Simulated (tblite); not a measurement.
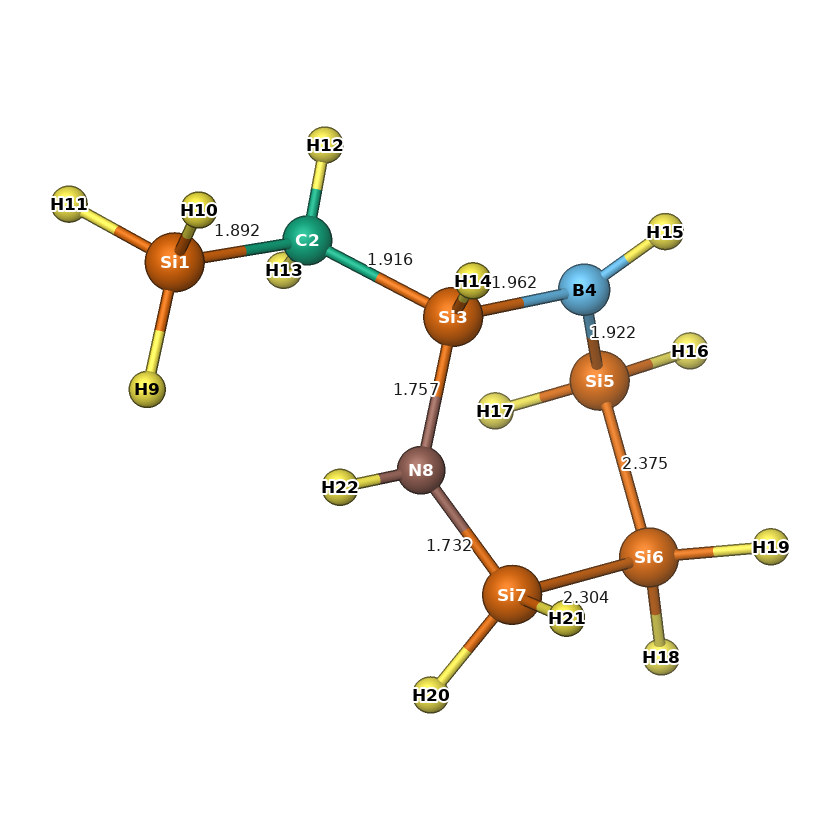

Bond lengths are marked in Å; every bond is drawn as one stick. The geometry was computed by an optimisation with GFN2-xTB. A GFN2-xTB frequency run at this geometry shows a minimum.

**Assign a bond order to each marked bond.**

Si1–C2 single; C2–Si3 single; Si3–B4 single; Si3–N8 single; B4–Si5 single; Si5–Si6 single; Si6–Si7 single; Si7–N8 single.

**Give the structure as SMILES.**

[SiH3]C[Si@@H]1B[SiH2][SiH2][SiH2]N1

Cost: the GFN2-xTB harmonic vibrations run behind this (22 atoms in its input) took 6.4 s (wall time) on one thread of Intel Xeon at 2.5 GHz, with a peak memory of 0.18 GiB. The host was shared with other jobs, which can slow a run.
